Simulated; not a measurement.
CH₁₀B₂Si₂: nudged elastic band (part 1 of 2)

The run: nudged elastic band of CH₁₀B₂Si₂. Method and program: RKS B3LYP-D4/def2-SVP.

The run did not end well. One setting was made poor on purpose. It belongs to a series of runs on one base structure; here: band between the two ends.

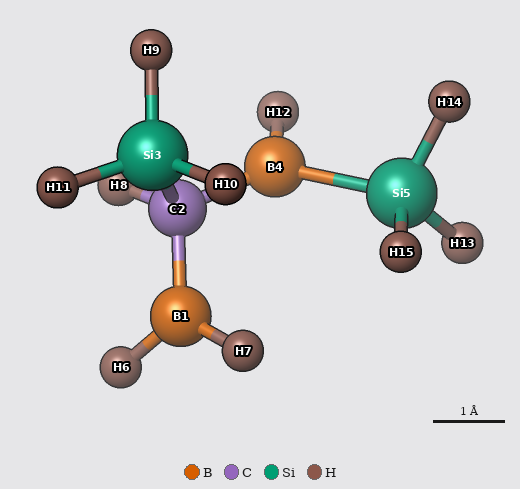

The input geometry (ball-and-stick view, seen at a tilt; atoms are numbered from 1 in the order of the input). Bond lengths as drawn: B–C 1.55 Å, B–H 1.21 Å, B–Si 2.03 Å, C–H 1.10 Å, C–Si 1.92 Å and H–Si 1.49 to 1.50 Å.

Outcome:

| quantity | value |
| --- | --- |
| outcome | not converged |
| barrier, forward (band not converged) | 0.705 eV |
| barrier, backward | 0.617 eV |
| hardware | 2 threads of Intel Xeon @ 2.50GHz (Skylake/Cascade Lake), 16 GiB of memory available, shared host |
| wall time | 19 min (CPU time 37 min) |
| peak memory | 0.36 GiB |

The run did not converge: “NEB band did not converge after 27 iterations: max|band force component| = 6.79e-1 eV/Å (threshold 3.0e-2); raise `neb.max_iterations` in a new run, which can start from the last band evaluated (`neb.initial_path`, with `crystal.atoms` and `neb.final_atoms` set to its first and last images), add images, or start from endpoints closer to local minima …” Its last values are not results. A deliberately poor setting: step length.

Input:
```yaml
crystal:
  periodic: [false, false, false]
  atoms:
    - { symbol: B, position_ang: [-1.485994, -0.970951, -0.579501] }
    - { symbol: C, position_ang: [-0.449117, -0.91236, 0.565385] }
    - { symbol: Si, position_ang: [1.209423, -1.392892, -0.282371] }
    - { symbol: B, position_ang: [-0.193324, 0.526095, 1.077073] }
    - { symbol: Si, position_ang: [0.082426, 2.205109, -0.028504] }
    - { symbol: H, position_ang: [-2.356307, -1.807627, -0.573081] }
    - { symbol: H, position_ang: [-1.440326, -0.189285, -1.497944] }
    - { symbol: H, position_ang: [-0.599454, -1.6619, 1.359586] }
    - { symbol: H, position_ang: [2.3046, -1.322796, 0.726044] }
    - { symbol: H, position_ang: [1.519905, -0.484834, -1.416541] }
    - { symbol: H, position_ang: [1.108624, -2.796496, -0.773321] }
    - { symbol: H, position_ang: [-0.16137, 0.701083, 2.275379] }
    - { symbol: H, position_ang: [-1.076586, 3.1193, 0.231244] }
    - { symbol: H, position_ang: [1.312756, 2.91122, 0.451258] }
    - { symbol: H, position_ang: [0.202945, 2.025535, -1.505305] }
basis:
  gaussian: { orbitals: def2-SVP }
hamiltonian:
  xc: b3lyp
  dispersion: d4
neb:
  order_check: false
  images: 7
  f_tol: 0.03
  max_iterations: 27
  max_displacement: 0.02
  optimiser: fire
  final_atoms:
    - { symbol: B, position_ang: [-1.21935498, -0.21628918, -0.25571356] }
    - { symbol: C, position_ang: [0.01970946, -0.89162318, 0.68566422] }
    - { symbol: Si, position_ang: [1.4571379, -1.49629723, -0.33380142] }
    - { symbol: B, position_ang: [-0.19243239, 0.54830207, 1.1180176] }
    - { symbol: Si, position_ang: [-0.6863168, 1.7693547, -0.44522736] }
    - { symbol: H, position_ang: [-2.37185132, -0.40282739, 0.044022] }
    - { symbol: H, position_ang: [-0.91944846, -0.33524275, -1.43394938] }
    - { symbol: H, position_ang: [-0.35075433, -1.61941744, 1.41910346] }
    - { symbol: H, position_ang: [2.62447177, -1.87559549, 0.52129544] }
    - { symbol: H, position_ang: [1.89260512, -0.39817798, -1.25190488] }
    - { symbol: H, position_ang: [1.09013477, -2.68102826, -1.16424481] }
    - { symbol: H, position_ang: [-0.78274631, 0.97153904, 2.07594559] }
    - { symbol: H, position_ang: [-1.37559449, 3.00129121, 0.02534294] }
    - { symbol: H, position_ang: [0.62177247, 1.48878045, 0.63961821] }
    - { symbol: H, position_ang: [0.17086858, 2.08643242, -1.61476704] }
  initial_path:
    images:
      - { positions_ang: [[-1.485994, -0.970951, -0.579501], [-0.449117, -0.91236, 0.565385], [1.209423, -1.392892, -0.282371], [-0.193324, 0.526095, 1.077073], [0.082426, 2.205109, -0.028504], [-2.356307, -1.807627, -0.573081], [-1.440326, -0.189285, -1.497944], [-0.599454, -1.6619, 1.359586], [2.3046, -1.322796, 0.726044], [1.519905, -0.484834, -1.416541], [1.108624, -2.796496, -0.773321], [-0.16137, 0.701083, 2.275379], [-1.076586, 3.1193, 0.231244], [1.312756, 2.91122, 0.451258], [0.202945, 2.025535, -1.505305]] }
      - { positions_ang: [[-1.46072999, -0.98456919, -0.60420043], [-0.41971281, -0.88320736, 0.53339928], [1.23681801, -1.36568767, -0.27125383], [-0.20505816, 0.57421849, 1.05157696], [0.07573163, 2.21416597, -0.06495416], [-2.35132413, -1.78244117, -0.5589422], [-1.41383299, -0.23712668, -1.54953622], [-0.58311198, -1.60919829, 1.3383912], [2.322038, -1.26091494, 0.75986618], [1.5634457, -0.47782415, -1.40522834], [1.16058164, -2.77208494, -0.73073555], [-0.2543282, 0.75406767, 2.24119684], [-0.82698135, 3.21580633, 0.33095416], [1.21642204, 2.47285832, 0.39746275], [-0.08175642, 2.09113861, -1.43859565]] }
      - { positions_ang: [[-1.43546599, -0.99818738, -0.62889985], [-0.39030861, -0.85405472, 0.50141357], [1.26421302, -1.33848333, -0.26013666], [-0.21679232, 0.62234198, 1.02608091], [0.06903726, 2.22322294, -0.10140432], [-2.34634126, -1.75725533, -0.54480339], [-1.38733998, -0.28496837, -1.60112843], [-0.56676995, -1.55649658, 1.31719641], [2.33947601, -1.19903388, 0.79368836], [1.6069864, -0.4708143, -1.39391569], [1.21253928, -2.74767389, -0.6881501], [-0.3472864, 0.80705233, 2.20701468], [-0.57737669, 3.31231265, 0.43066432], [1.12008808, 2.03449665, 0.3436675], [-0.36645783, 2.15674223, -1.3718863]] }
      - { positions_ang: [[-1.41020198, -1.01180557, -0.65359928], [-0.36090442, -0.82490209, 0.46942785], [1.29160803, -1.311279, -0.24901949], [-0.22852648, 0.67046547, 1.00058487], [0.06234288, 2.23227991, -0.13785449], [-2.34135839, -1.7320695, -0.53066459], [-1.36084697, -0.33281005, -1.65272065], [-0.55042793, -1.50379487, 1.29600161], [2.35691401, -1.13715282, 0.82751054], [1.65052709, -0.46380445, -1.38260303], [1.26449692, -2.72326283, -0.64556465], [-0.4402446, 0.860037, 2.17283253], [-0.32777204, 3.40881898, 0.53037448], [1.02375412, 1.59613497, 0.28987224], [-0.65115925, 2.22234584, -1.30517695]] }
      - { positions_ang: [[-1.38493798, -1.02542376, -0.67829871], [-0.33150023, -0.79574945, 0.43744214], [1.31900304, -1.28407466, -0.23790231], [-0.24026064, 0.71858895, 0.97508883], [0.05564851, 2.24133688, -0.17430465], [-2.33637552, -1.70688366, -0.51652579], [-1.33435396, -0.38065174, -1.70431286], [-0.53408591, -1.45109316, 1.27480682], [2.37435201, -1.07527176, 0.86133272], [1.69406779, -0.4567946, -1.37129037], [1.31645456, -2.69885177, -0.6029792], [-0.5332028, 0.91302167, 2.13865037], [-0.07816738, 3.50532531, 0.63008464], [0.92742016, 1.1577733, 0.23607699], [-0.93586066, 2.28794946, -1.2384676]] }
      - { positions_ang: [[-1.34354223, -0.82314011, -0.57265242], [-0.2436978, -0.81971788, 0.49949766], [1.35353675, -1.3371303, -0.26187709], [-0.22830358, 0.67601723, 1.01082102], [-0.12984282, 2.12334134, -0.24203533], [-2.34524447, -1.38086959, -0.37638884], [-1.23062758, -0.36929949, -1.63672199], [-0.48825301, -1.49317423, 1.31088098], [2.43688195, -1.27535269, 0.7763234], [1.74370212, -0.44214044, -1.341444], [1.25987461, -2.6943959, -0.7432956], [-0.59558868, 0.92765101, 2.12297417], [-0.40252416, 3.37931678, 0.47889922], [0.85100824, 1.24052509, 0.3369623], [-0.65917835, 2.2375702, -1.33254246]] }
      - { positions_ang: [[-1.30214648, -0.62085647, -0.46700613], [-0.15589538, -0.84368632, 0.56155318], [1.38807047, -1.39018594, -0.28585187], [-0.21634652, 0.63344551, 1.04655321], [-0.31533415, 2.00534579, -0.309766], [-2.35411342, -1.05485553, -0.23625189], [-1.12690121, -0.35794725, -1.56913112], [-0.44242012, -1.5352553, 1.34695514], [2.49941189, -1.47543362, 0.69131408], [1.79333646, -0.42748629, -1.31159763], [1.20329467, -2.68994002, -0.88361201], [-0.65797455, 0.94228035, 2.10729798], [-0.72688094, 3.25330826, 0.32771379], [0.77459632, 1.32327687, 0.4378476], [-0.38249604, 2.18719094, -1.42661732]] }
      - { positions_ang: [[-1.26075073, -0.41857283, -0.36135984], [-0.06809296, -0.86765475, 0.6236087], [1.42260418, -1.44324159, -0.30982665], [-0.20438945, 0.59087379, 1.0822854], [-0.50082547, 1.88735025, -0.37749668], [-2.36298237, -0.72884146, -0.09611495], [-1.02317483, -0.346595, -1.50154025], [-0.39658723, -1.57733637, 1.3830293], [2.56194183, -1.67551456, 0.60630476], [1.84297079, -0.41283213, -1.28175125], [1.14671472, -2.68548414, -1.02392841], [-0.72036043, 0.9569097, 2.09162178], [-1.05123771, 3.12729974, 0.17652836], [0.6981844, 1.40602866, 0.53873291], [-0.10581373, 2.13681168, -1.52069218]] }
      - { positions_ang: [[-1.21935498, -0.21628918, -0.25571356], [0.01970946, -0.89162318, 0.68566422], [1.4571379, -1.49629723, -0.33380142], [-0.19243239, 0.54830207, 1.1180176], [-0.6863168, 1.7693547, -0.44522736], [-2.37185132, -0.40282739, 0.044022], [-0.91944846, -0.33524275, -1.43394938], [-0.35075433, -1.61941744, 1.41910346], [2.62447177, -1.87559549, 0.52129544], [1.89260512, -0.39817798, -1.25190488], [1.09013477, -2.68102826, -1.16424481], [-0.78274631, 0.97153904, 2.07594559], [-1.37559449, 3.00129121, 0.02534294], [0.62177247, 1.48878045, 0.63961821], [0.17086858, 2.08643242, -1.61476704]] }
```

Launch command:
```bash
dft run input.yaml --threads 2 --pin off --max-ram 3072MiB --backend cpu --events-out ev --progress --plain --runs-dir out
```

Log:
```
Engine: dft, x86_64-unknown-linux-gnu
Functional definition: B3LYP
  parameter a0 = 0.2
  parameter ax = 0.72
  parameter ac = 0.81
  exchange = (1 - a0 - ax)*slater_x + ax*b88_x + a0*exact_x
  correlation = (1 - ac)*vwn_rpa_c + ac*lyp_c
1391 factors; integrals over basis functions are off by at most 5.4e-4 eV
mean field evaluation 1: about -18296.0056 eV, gradient 4.4e1 eV
mean field evaluation 2: about -18291.4856 eV, gradient 5.8e1 eV
mean field evaluation 4: about -18301.3006 eV, gradient 1.1e0 eV
mean field evaluation 8: about -18301.3221 eV, gradient 1.8e-2 eV
mean field -18301.32210962 eV, -672.5611824470 hartree, gradient 7.0e-5 eV, S^2 0.000000; 0 other end points of the search recorded, 0 dependent functions left out
the calculation of the forces begins
reference -18301.32242890 eV, -672.5611941803 hartree; 27, 27 occupied and 101, 101 virtual orbitals, 1391 factors
1391 factors; integrals over basis functions are off by at most 6.7e-4 eV
mean field evaluation 16: about -18292.6551 eV, gradient 5.4e1 eV
mean field evaluation 32: about -18301.2084 eV, gradient 1.8e-5 eV
mean field -18301.20837407 eV, -672.5570027427 hartree, gradient 1.8e-5 eV, S^2 0.000000; 0 other end points of the search recorded, 0 dependent functions left out
[... from here on the field's lines of each further geometry are left out, up to the last ...]
NEB iter   1: max|band force component| = 1.418e1 eV/Å  barrier→ = 3.5452 eV  barrier← = 3.4578 eV  Δτ_max = 0.0200 Å  (231 SCF iters)
NEB iter   2: max|band force component| = 1.143e1 eV/Å  barrier→ = 3.0156 eV  barrier← = 2.9281 eV  Δτ_max = 0.0200 Å  (201 SCF iters)
NEB iter   3: max|band force component| = 9.125e0 eV/Å  barrier→ = 2.6702 eV  barrier← = 2.5827 eV  Δτ_max = 0.0200 Å  (203 SCF iters)
NEB iter   4: max|band force component| = 7.248e0 eV/Å  barrier→ = 2.4668 eV  barrier← = 2.3793 eV  Δτ_max = 0.0200 Å  (204 SCF iters)
NEB iter   5: max|band force component| = 5.970e0 eV/Å  barrier→ = 2.2793 eV  barrier← = 2.1919 eV  Δτ_max = 0.0200 Å  (201 SCF iters)
NEB iter   6: max|band force component| = 4.886e0 eV/Å  barrier→ = 2.1060 eV  barrier← = 2.0185 eV  Δτ_max = 0.0200 Å  (204 SCF iters)
NEB iter   7: max|band force component| = 3.962e0 eV/Å  barrier→ = 2.0154 eV  barrier← = 1.9279 eV  Δτ_max = 0.0200 Å  (210 SCF iters)
NEB iter   8: max|band force component| = 3.170e0 eV/Å  barrier→ = 1.9415 eV  barrier← = 1.8540 eV  Δτ_max = 0.0200 Å  (207 SCF iters)
NEB iter   9: max|band force component| = 2.484e0 eV/Å  barrier→ = 1.8602 eV  barrier← = 1.7727 eV  Δτ_max = 0.0200 Å  (206 SCF iters)
NEB iter  10: max|band force component| = 1.886e0 eV/Å  barrier→ = 1.7680 eV  barrier← = 1.6805 eV  Δτ_max = 0.0200 Å  (206 SCF iters)
NEB iter  11: max|band force component| = 1.616e0 eV/Å  barrier→ = 1.6596 eV  barrier← = 1.5721 eV  Δτ_max = 0.0200 Å  (205 SCF iters)
NEB iter  12: max|band force component| = 1.579e0 eV/Å  barrier→ = 1.5597 eV  barrier← = 1.4722 eV  Δτ_max = 0.0200 Å  (201 SCF iters)
NEB iter  13: max|band force component| = 1.526e0 eV/Å  barrier→ = 1.4670 eV  barrier← = 1.3796 eV  Δτ_max = 0.0200 Å  (194 SCF iters)
NEB iter  14: max|band force component| = 1.455e0 eV/Å  barrier→ = 1.3801 eV  barrier← = 1.2927 eV  Δτ_max = 0.0200 Å  (188 SCF iters)
NEB iter  15: max|band force component| = 1.367e0 eV/Å  barrier→ = 1.2980 eV  barrier← = 1.2105 eV  Δτ_max = 0.0200 Å  (186 SCF iters)
NEB iter  16: max|band force component| = 1.264e0 eV/Å  barrier→ = 1.2198 eV  barrier← = 1.1323 eV  Δτ_max = 0.0200 Å  (173 SCF iters)
NEB iter  17: max|band force component| = 1.148e0 eV/Å  barrier→ = 1.1450 eV  barrier← = 1.0576 eV  Δτ_max = 0.0181 Å  (174 SCF iters)
NEB iter  18: max|band force component| = 1.034e0 eV/Å  barrier→ = 1.0799 eV  barrier← = 0.9925 eV  Δτ_max = 0.0200 Å  (166 SCF iters)
NEB iter  19: max|band force component| = 9.540e-1 eV/Å  barrier→ = 1.0120 eV  barrier← = 0.9245 eV  Δτ_max = 0.0144 Å  (174 SCF iters)
NEB iter  20: max|band force component| = 9.368e-1 eV/Å  barrier→ = 0.9644 eV  barrier← = 0.8769 eV  Δτ_max = 0.0200 Å  (158 SCF iters)
NEB iter  21: max|band force component| = 9.095e-1 eV/Å  barrier→ = 0.9047 eV  barrier← = 0.8173 eV  Δτ_max = 0.0135 Å  (166 SCF iters)
NEB iter  22: max|band force component| = 8.815e-1 eV/Å  barrier→ = 0.8699 eV  barrier← = 0.7824 eV  Δτ_max = 0.0200 Å  (159 SCF iters)
NEB iter  23: max|band force component| = 8.389e-1 eV/Å  barrier→ = 0.8225 eV  barrier← = 0.7350 eV  Δτ_max = 0.0123 Å  (164 SCF iters)
NEB iter  24: max|band force component| = 8.084e-1 eV/Å  barrier→ = 0.7964 eV  barrier← = 0.7089 eV  Δτ_max = 0.0200 Å  (155 SCF iters)
NEB iter  25: max|band force component| = 7.591e-1 eV/Å  barrier→ = 0.7574 eV  barrier← = 0.6699 eV  Δτ_max = 0.0111 Å  (164 SCF iters)
NEB iter  26: max|band force component| = 7.303e-1 eV/Å  barrier→ = 0.7376 eV  barrier← = 0.6501 eV  Δτ_max = 0.0200 Å  (154 SCF iters)
the calculation of the forces begins
reference -18300.76343543 eV, -672.5406515492 hartree; 27, 27 occupied and 101, 101 virtual orbitals, 1391 factors
these checks for a lower state are left out or cut short: starts, cluster_reference, orbital_swaps, neighbouring_geometries, increment
1391 factors; integrals over basis functions are off by at most 7.2e-4 eV
mean field evaluation 1312: about -18300.9742 eV, gradient 1.4e-4 eV
mean field -18300.97421210 eV, -672.5483974488 hartree, gradient 1.4e-5 eV, S^2 0.000000; 0 other end points of the search recorded, 0 dependent functions left out
the calculation of the forces begins
reference -18300.97451919 eV, -672.5484087341 hartree; 27, 27 occupied and 101, 101 virtual orbitals, 1391 factors
NEB iter  27: max|band force component| = 6.795e-1 eV/Å  barrier→ = 0.7047 eV  barrier← = 0.6172 eV  Δτ_max = 0.0099 Å  (160 SCF iters)
```

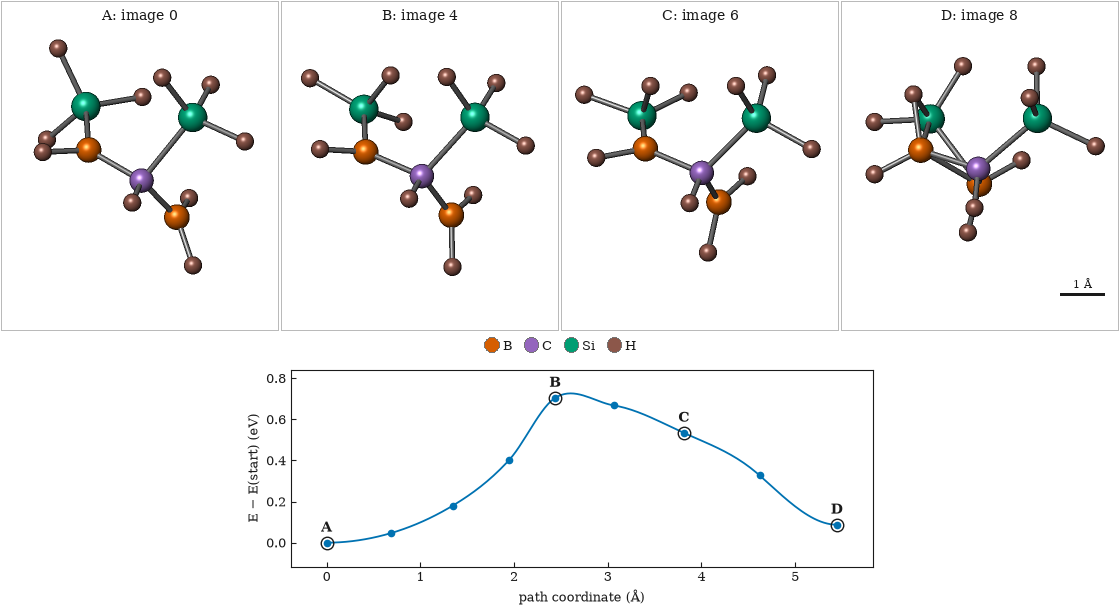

Images of the last band (counted from 0; ball-and-stick, seen at a tilt) above the energy along the path; the line is a cubic interpolation that uses the forces. The highest image is number 4, 0.705 eV above the start and 0.617 eV above the end; the end lies 0.087 eV above the start. The path is 5.44 Å long. The band had not converged after 27 iterations.
